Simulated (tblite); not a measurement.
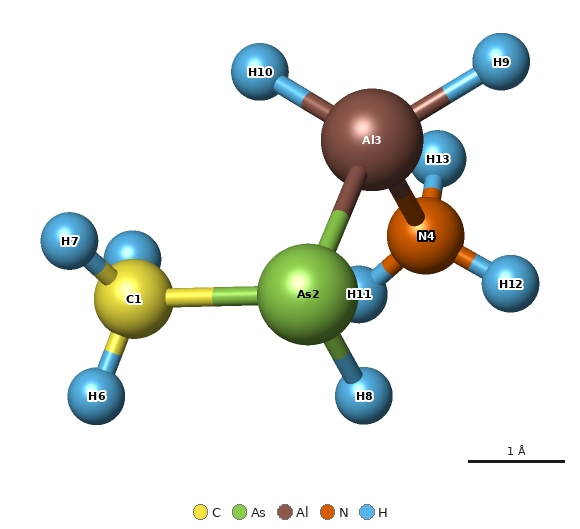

*The structure as given in the input (ball-and-stick view, seen at a tilt; atoms are numbered from 1 in the order of the input). Sticks mark near contacts.*

# Geometry relaxation, with input and output: CH9AlAsN (part 1 of 2)

System: CH9AlAsN, SMILES C[AsH][AlH2-][NH3+].
Method: GFN2-xTB, R-SCC (tblite 0.8.0).

The geometry comes from this level: GFN2-xTB.

### Input (calc.py)
```python
import json
import numpy as np
from tblite.interface import Calculator
from scipy.optimize import minimize

symbols = ["C", "As", "Al", "N", "H", "H", "H", "H", "H", "H", "H", "H", "H"]
numbers = np.array([6, 33, 13, 7, 1, 1, 1, 1, 1, 1, 1, 1, 1])
positions = np.array([  # bohr
    [-3.702427, 1.889348, 0.022620],
    [-2.070252, 0.653845, 3.187855],
    [2.000388, 0.914552, 1.046908],
    [2.626341, -2.364312, -1.124236],
    [-2.476864, 1.725528, -1.631779],
    [-5.458852, 0.879384, -0.343136],
    [-4.157719, 3.883274, 0.265091],
    [-2.057798, -2.130969, 2.334454],
    [4.664543, 0.607812, 2.329484],
    [2.090056, 2.527433, -1.485079],
    [1.302550, -2.784133, -2.454244],
    [3.002813, -3.954346, -0.111097],
    [4.237220, -1.847415, -2.036841],
])

calculator = Calculator("GFN2-xTB", numbers, positions, charge=0, uhf=0)
calculator.set("verbosity", 0)
calculator.set("accuracy", 0.01)
last, frames, energies, grads = [None], [], [], []

def fun(x):
    calculator.update(x.reshape(-1, 3))
    last[0] = calculator.singlepoint(last[0])
    return float(last[0].get('energy')), last[0].get('gradient').ravel()

def show(x):
    e, g = fun(x)
    frames.append(x.reshape(-1, 3).tolist())
    energies.append(e)
    grads.append(g.reshape(-1, 3).tolist())
    print(f"{len(energies) - 1:4d} {e:16.9f} {np.abs(g).max():12.3e} {np.linalg.norm(g):12.3e}")

print("step      energy/Eh       max grad     grad norm")
show(positions.ravel())
opt = minimize(fun, positions.ravel(), jac=True, method="BFGS", callback=show, options={"gtol": 3e-05, "maxiter": 500})
print("converged:", opt.success, "-", opt.message)
fun(opt.x)
sp = last[0]
final = opt.x.reshape(-1, 3)
print("final geometry (angstrom)")
for s, p in zip(symbols, final * 0.529177210903):
    print(f"{s:<2} {p[0]:12.6f} {p[1]:12.6f} {p[2]:12.6f}")
print(f"E(total): {sp.get('energy') * 27.211386:.8f} eV")
eps = np.atleast_2d(sp.get("orbital-energies")) * 27.211386
occ = np.atleast_2d(sp.get("orbital-occupations"))
filled = occ.sum(axis=0) if eps.shape[0] == 1 else occ[0]
homo = np.nonzero(filled > 0.5)[0].max()
print(f"HOMO {eps[0, homo]:.4f} eV")
if homo + 1 < eps.shape[1]:
    print(f"LUMO {eps[0, homo + 1]:.4f} eV, gap {eps[0, homo + 1] - eps[0, homo]:.4f} eV")
mu = sp.get("dipole") * 2.541746
print(f"Dipole moment: {np.linalg.norm(mu):.4f} D, components " + " ".join(f"{c:.4f}" for c in mu))
q = sp.get("charges")
print("Charges:", " ".join(f"{s}{i + 1}={c:+.4f}" for i, (s, c) in enumerate(zip(symbols, q))))
out = {k: np.asarray(sp.get(k)).tolist() for k in ("energy", "gradient", "charges", "dipole", "orbital-energies", "orbital-occupations")}
out.update(symbols=symbols, positions=(positions * 0.529177210903).tolist(), final=final.tolist(), frames=frames, step_energies=energies, grads=grads, success=bool(opt.success))
json.dump(out, open("results.json", "w"))
```

Run as:
```bash
python calc.py
```

### Output
```
step      energy/Eh       max grad     grad norm
   0    -13.075007656    2.731e-04    5.197e-04
   1    -13.075007871    1.300e-04    3.586e-04
   2    -13.075008170    1.758e-04    3.751e-04
   3    -13.075008411    2.177e-04    4.599e-04
   4    -13.075008794    2.004e-04    5.145e-04
   5    -13.075009306    2.298e-04    5.340e-04
   6    -13.075009751    2.180e-04    5.454e-04
   7    -13.075010429    2.347e-04    6.538e-04
   8    -13.075011344    3.714e-04    8.291e-04
   9    -13.075012586    4.245e-04    9.441e-04
  10    -13.075014016    3.495e-04    9.377e-04
  11    -13.075015569    4.263e-04    9.626e-04
  12    -13.075017555    4.537e-04    1.179e-03
  13    -13.075020524    5.811e-04    1.525e-03
  14    -13.075024645    6.907e-04    1.738e-03
  15    -13.075029253    5.316e-04    1.648e-03
  16    -13.075033719    5.801e-04    1.565e-03
  17    -13.075038814    5.927e-04    1.866e-03
  18    -13.075046554    9.717e-04    2.485e-03
  19    -13.075058061    1.179e-03    2.982e-03
  20    -13.075070817    1.276e-03    2.915e-03
  21    -13.075082822    1.220e-03    2.633e-03
  22    -13.075095919    1.272e-03    2.825e-03
  23    -13.075110675    1.336e-03    3.391e-03
  24    -13.075130803    1.484e-03    3.762e-03
  25    -13.075150185    1.136e-03    3.163e-03
  26    -13.075163544    8.881e-04    2.295e-03
  27    -13.075172364    8.829e-04    2.239e-03
  28    -13.075181465    9.574e-04    2.517e-03
  29    -13.075189454    7.791e-04    2.433e-03
  30    -13.075196741    8.515e-04    2.252e-03
  31    -13.075201809    6.193e-04    1.541e-03
  32    -13.075207382    7.346e-04    1.631e-03
  33    -13.075211961    9.966e-04    1.997e-03
  34    -13.075219725    1.126e-03    2.264e-03
  35    -13.075231469    1.017e-03    2.315e-03
  36    -13.075240981    9.109e-04    2.056e-03
  37    -13.075246768    6.800e-04    1.784e-03
  38    -13.075253321    5.884e-04    1.693e-03
  39    -13.075258177    5.296e-04    1.649e-03
  40    -13.075262653    6.658e-04    1.508e-03
  41    -13.075266524    7.213e-04    1.481e-03
  42    -13.075271010    5.694e-04    1.643e-03
  43    -13.075275972    8.109e-04    1.881e-03
  44    -13.075279395    6.567e-04    1.606e-03
  45    -13.075283012    4.877e-04    1.363e-03
  46    -13.075285130    3.153e-04    1.044e-03
  47    -13.075287963    4.605e-04    1.193e-03
  48    -13.075290975    5.446e-04    1.500e-03
  49    -13.075295641    5.047e-04    1.673e-03
  50    -13.075300951    5.978e-04    1.632e-03
  51    -13.075305043    6.814e-04    1.573e-03
  52    -13.075310158    6.595e-04    1.686e-03
  53    -13.075315514    7.606e-04    1.837e-03
  54    -13.075321042    7.440e-04    1.859e-03
  55    -13.075325606    8.528e-04    1.664e-03
  56    -13.075329385    6.114e-04    1.375e-03
  57    -13.075332352    3.526e-04    1.110e-03
  58    -13.075334806    3.282e-04    9.783e-04
  59    -13.075336164    3.222e-04    9.394e-04
  60    -13.075338154    4.667e-04    1.019e-03
  61    -13.075340619    5.762e-04    1.290e-03
  62    -13.075344598    6.465e-04    1.712e-03
  63    -13.075350914    7.893e-04    2.197e-03
  64    -13.075360333    1.136e-03    2.602e-03
  65    -13.075371216    1.166e-03    2.575e-03
  66    -13.075383833    7.748e-04    2.226e-03
  67    -13.075394278    7.077e-04    2.045e-03
  68    -13.075402594    7.654e-04    1.990e-03
  69    -13.075409884    6.418e-04    1.697e-03
  70    -13.075415221    4.989e-04    1.280e-03
  71    -13.075418551    4.994e-04    1.243e-03
  72    -13.075420551    4.225e-04    1.232e-03
  73    -13.075422751    4.054e-04    1.017e-03
  74    -13.075425015    3.839e-04    8.941e-04
  75    -13.075427992    3.837e-04    9.768e-04
  76    -13.075432546    4.500e-04    1.140e-03
  77    -13.075438101    5.602e-04    1.274e-03
  78    -13.075442164    3.870e-04    1.163e-03
  79    -13.075444640    3.101e-04    9.358e-04
  80    -13.075446307    3.275e-04    8.607e-04
  81    -13.075447778    3.079e-04    7.694e-04
  82    -13.075449687    3.569e-04    8.355e-04
  83    -13.075451999    2.932e-04    8.710e-04
  84    -13.075453931    2.980e-04    8.726e-04
  85    -13.075455624    3.800e-04    9.129e-04
  86    -13.075457798    4.794e-04    1.001e-03
  87    -13.075461048    5.495e-04    1.176e-03
  88    -13.075465227    6.098e-04    1.343e-03
  89    -13.075469437    7.076e-04    1.324e-03
  90    -13.075472949    5.955e-04    1.136e-03
  91    -13.075475711    3.595e-04    9.217e-04
  92    -13.075478084    3.339e-04    8.308e-04
  93    -13.075480245    3.797e-04    7.026e-04
  94    -13.075481655    2.776e-04    5.771e-04
  95    -13.075482372    3.204e-04    7.204e-04
  96    -13.075482915    2.398e-04    5.227e-04
  97    -13.075483864    2.503e-04    6.138e-04
  98    -13.075485537    3.266e-04    7.278e-04
  99    -13.075488169    3.727e-04    8.322e-04
 100    -13.075490405    3.967e-04    8.969e-04
 101    -13.075491519    3.401e-04    8.646e-04
 102    -13.075493369    3.611e-04    8.664e-04
 103    -13.075496089    5.428e-04    1.013e-03
 104    -13.075498314    5.324e-04    1.055e-03
 105    -13.075499981    3.183e-04    8.350e-04
 106    -13.075501036    1.622e-04    5.691e-04
 107    -13.075501580    1.572e-04    5.235e-04
 108    -13.075502249    2.139e-04    5.813e-04
 109    -13.075503326    3.159e-04    7.074e-04
 110    -13.075505020    2.852e-04    7.110e-04
 111    -13.075507143    3.869e-04    8.677e-04
 112    -13.075508120    1.533e-04    4.276e-04
 113    -13.075509099    2.820e-04    6.609e-04
 114    -13.075509742    1.554e-04    4.153e-04
 115    -13.075509998    1.392e-04    3.437e-04
 116    -13.075510221    1.373e-04    3.428e-04
 117    -13.075510593    1.323e-04    3.787e-04
 118    -13.075511179    2.372e-04    4.690e-04
 119    -13.075511955    3.074e-04    5.549e-04
 120    -13.075512637    2.525e-04    5.043e-04
 121    -13.075513208    1.699e-04    3.700e-04
 122    -13.075513474    1.596e-04    3.088e-04
 123    -13.075513661    1.275e-04    2.854e-04
 124    -13.075513852    1.382e-04    2.434e-04
 125    -13.075514016    9.406e-05    1.674e-04
 126    -13.075514094    5.650e-05    1.237e-04
 127    -13.075514124    5.604e-05    1.240e-04
 128    -13.075514156    5.549e-05    1.352e-04
 129    -13.075514212    5.922e-05    1.539e-04
 130    -13.075514311    8.027e-05    1.807e-04
 131    -13.075514489    1.029e-04    2.181e-04
 132    -13.075514804    1.278e-04    2.684e-04
 133    -13.075515322    1.525e-04    3.302e-04
 134    -13.075516033    1.623e-04    3.870e-04
 135    -13.075516445    1.298e-04    3.636e-04
 136    -13.075516818    9.249e-05    2.751e-04
 137    -13.075517004    7.180e-05    2.082e-04
 138    -13.075517088    5.778e-05    1.614e-04
 139    -13.075517144    3.962e-05    1.110e-04
 140    -13.075517197    2.832e-05    6.858e-05
converged: True - Optimization terminated successfully.
final geometry (angstrom)
C     -2.097487     1.267673     0.233521
As    -1.208090    -0.044001     1.438836
Al     0.891049     0.344332     0.265427
N      1.733902    -1.438184    -0.451636
H     -1.570594     1.388117    -0.715350
H     -3.124989     0.969411     0.026378
H     -2.124755     2.236737     0.733059
H     -1.363985    -1.221804     0.460334
H      2.263940     0.665157     0.973903
H      0.790624     0.941629    -1.198968
H      1.194469    -1.991111    -1.113920
H      2.069816    -2.051785     0.287531
H      2.546101    -1.066172    -0.939114
E(total): -355.80294561 eV
HOMO -8.6582 eV
LUMO -4.7245 eV, gap 3.9337 eV
Dipole moment: 5.0070 D, components 1.9831 -3.7144 -2.7093
Charges: C1=-0.1278 As2=-0.0162 Al3=+0.2975 N4=-0.3132 H5=+0.0427 H6=+0.0342 H7=+0.0212 H8=-0.0617 H9=-0.2491 H10=-0.2438 H11=+0.2005 H12=+0.2022 H13=+0.2135
```

### Trajectory as extended XYZ (Å, eV, eV/Å), 17 of the 141 frames kept, from step=0 to step=140
```
13
Properties=species:S:1:pos:R:3:forces:R:3 step=0 energy=-355.78908
C    -1.9592    0.9998    0.0120    0.0005   0.0003  -0.0005
As   -1.0955    0.3460    1.6869    0.0022   0.0023  -0.0020
Al    1.0586    0.4840    0.5540    0.0000  -0.0004  -0.0078
N     1.3898   -1.2511   -0.5949   -0.0081  -0.0044   0.0047
H    -1.3107    0.9131   -0.8635   -0.0066  -0.0006   0.0029
H    -2.8887    0.4653   -0.1816    0.0020   0.0043   0.0007
H    -2.2002    2.0549    0.1403   -0.0003   0.0024   0.0046
H    -1.0889   -1.1277    1.2353   -0.0020  -0.0024  -0.0061
H     2.4684    0.3216    1.2327    0.0007   0.0031   0.0033
H     1.1060    1.3375   -0.7859   -0.0053  -0.0016   0.0011
H     0.6893   -1.4733   -1.2987   -0.0014  -0.0013  -0.0050
H     1.5890   -2.0926   -0.0588    0.0042  -0.0049   0.0067
H     2.2422   -0.9776   -1.0778    0.0140   0.0033  -0.0025
13
Properties=species:S:1:pos:R:3:forces:R:3 step=9 energy=-355.78922
C    -1.9604    1.0024    0.0139   -0.0010  -0.0034  -0.0063
As   -1.0929    0.3441    1.6849   -0.0121  -0.0020   0.0032
Al    1.0590    0.4817    0.5505   -0.0080   0.0114  -0.0006
N     1.3924   -1.2542   -0.5948   -0.0084   0.0128   0.0165
H    -1.3149    0.9144   -0.8638   -0.0035   0.0107   0.0066
H    -2.8907    0.4692   -0.1791   -0.0013   0.0063   0.0090
H    -2.1997    2.0577    0.1449    0.0035  -0.0030  -0.0023
H    -1.0913   -1.1280    1.2286   -0.0003  -0.0060  -0.0027
H     2.4673    0.3257    1.2343    0.0027  -0.0005  -0.0068
H     1.1003    1.3367   -0.7887    0.0049  -0.0078  -0.0016
H     0.6937   -1.4766   -1.3003    0.0006  -0.0076  -0.0058
H     1.5913   -2.0939   -0.0561    0.0011  -0.0131   0.0041
H     2.2460   -0.9793   -1.0743    0.0218   0.0021  -0.0133
13
Properties=species:S:1:pos:R:3:forces:R:3 step=18 energy=-355.79014
C    -1.9736    1.0238    0.0299   -0.0176   0.0095  -0.0237
As   -1.0970    0.3192    1.6739    0.0097  -0.0230   0.0018
Al    1.0488    0.4808    0.5314   -0.0040  -0.0374   0.0086
N     1.4223   -1.2733   -0.5887   -0.0354   0.0368   0.0408
H    -1.3478    0.9405   -0.8628   -0.0105  -0.0153   0.0255
H    -2.9171    0.5088   -0.1485   -0.0012   0.0159  -0.0242
H    -2.1918    2.0809    0.1796   -0.0066   0.0099   0.0145
H    -1.1084   -1.1403    1.1730    0.0064   0.0100   0.0139
H     2.4580    0.3585    1.2257   -0.0105   0.0046  -0.0281
H     1.0690    1.3161   -0.8187    0.0204  -0.0048  -0.0076
H     0.7431   -1.5087   -1.3080   -0.0206   0.0034  -0.0221
H     1.6094   -2.1066   -0.0368    0.0199  -0.0164   0.0216
H     2.2852   -0.9997   -1.0501    0.0500   0.0068  -0.0209
13
Properties=species:S:1:pos:R:3:forces:R:3 step=26 energy=-355.79332
C    -2.0239    1.0865    0.0776   -0.0064  -0.0160  -0.0046
As   -1.1156    0.2426    1.6400   -0.0035  -0.0002  -0.0259
Al    1.0129    0.4537    0.4718    0.0457   0.0089   0.0259
N     1.5076   -1.3165   -0.5652    0.0237  -0.0361  -0.0241
H    -1.4416    1.0046   -0.8425    0.0108   0.0206  -0.0002
H    -3.0021    0.6367   -0.0887   -0.0138   0.0047   0.0080
H    -2.1732    2.1464    0.2874    0.0156  -0.0298   0.0135
H    -1.1505   -1.1759    1.0308   -0.0159   0.0137   0.0057
H     2.4276    0.4509    1.1709   -0.0267  -0.0181  -0.0131
H     1.0078    1.2438   -0.9015   -0.0046  -0.0041  -0.0311
H     0.8818   -1.5847   -1.3222   -0.0149   0.0100   0.0173
H     1.6695   -2.1315    0.0228   -0.0076   0.0048   0.0163
H     2.3995   -1.0567   -0.9812   -0.0025   0.0414   0.0122
13
Properties=species:S:1:pos:R:3:forces:R:3 step=35 energy=-355.79517
C    -2.0554    1.1212    0.1064    0.0129   0.0131   0.0186
As   -1.1258    0.1926    1.6038   -0.0081   0.0115   0.0254
Al    0.9947    0.4394    0.4281    0.0398  -0.0136   0.0041
N     1.5656   -1.3453   -0.5468    0.0153  -0.0199  -0.0188
H    -1.5028    1.0577   -0.8326   -0.0077   0.0101  -0.0150
H    -3.0575    0.7205   -0.0441    0.0162  -0.0099   0.0018
H    -2.1525    2.1751    0.3689   -0.0037  -0.0010  -0.0086
H    -1.1897   -1.1931    0.9374   -0.0110  -0.0244  -0.0171
H     2.4055    0.4996    1.1353   -0.0314  -0.0073  -0.0131
H     0.9655    1.1888   -0.9687    0.0021  -0.0059  -0.0161
H     0.9708   -1.6327   -1.3224    0.0220   0.0124   0.0355
H     1.7108   -2.1470    0.0644    0.0059   0.0312  -0.0190
H     2.4708   -1.0767   -0.9298   -0.0523   0.0038   0.0222
13
Properties=species:S:1:pos:R:3:forces:R:3 step=44 energy=-355.79648
C    -2.0677    1.1476    0.1290   -0.0093   0.0120  -0.0099
As   -1.1306    0.1561    1.5793   -0.0055   0.0036   0.0130
Al    0.9806    0.4218    0.3934    0.0138   0.0078   0.0022
N     1.5996   -1.3596   -0.5276    0.0181  -0.0254  -0.0216
H    -1.5449    1.1030   -0.8277    0.0312  -0.0103  -0.0049
H    -3.0793    0.7681   -0.0089   -0.0182  -0.0100   0.0006
H    -2.1412    2.1957    0.4198   -0.0021   0.0073   0.0177
H    -1.2259   -1.2092    0.8700   -0.0029   0.0083  -0.0108
H     2.3838    0.5241    1.1075   -0.0064   0.0096   0.0013
H     0.9435    1.1402   -1.0219   -0.0029  -0.0075   0.0058
H     1.0278   -1.6628   -1.3134    0.0068  -0.0077   0.0115
H     1.7483   -2.1532    0.0927    0.0111   0.0185  -0.0158
H     2.5060   -1.0718   -0.8922   -0.0338  -0.0063   0.0111
```

Time and hardware: the tblite run behind this (13 atoms in its input) needed 1.4 s on one thread of Arm Neoverse V1. The host was shared with other jobs, which can slow a run.
